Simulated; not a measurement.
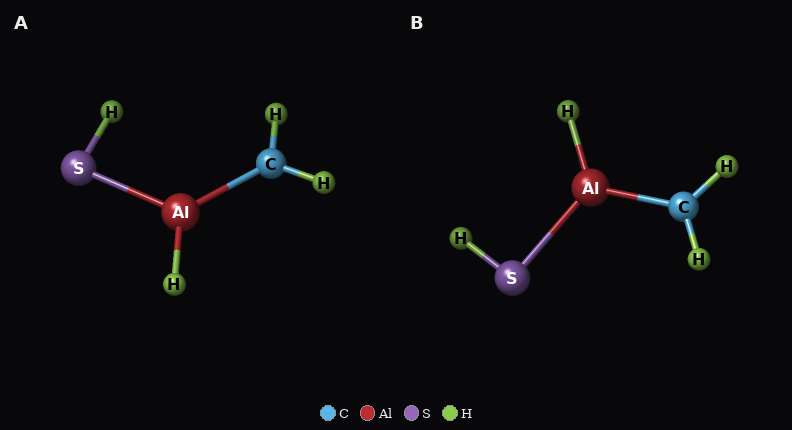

2 stationary structures of one formula. State: neutral, doublet. Geometries: PBE0-D4/def2-TZVP. Electronic energies: UHF-CCSD(T) (frozen core)/def2-TZVPP, without zero-point energy. No frequency run is at hand to confirm each as a minimum.

### Which is lowest in energy, and by how much?

B is lowest (Cs); A lies 0.6 kJ/mol above it (Cs).

Of two timed runs behind this (CCSD(T)/def2-TZVPP), the shorter took 41 s of wall time and the longer 45 s, on 2 threads of Intel Xeon Platinum 8488C. Shared hosts; development build.
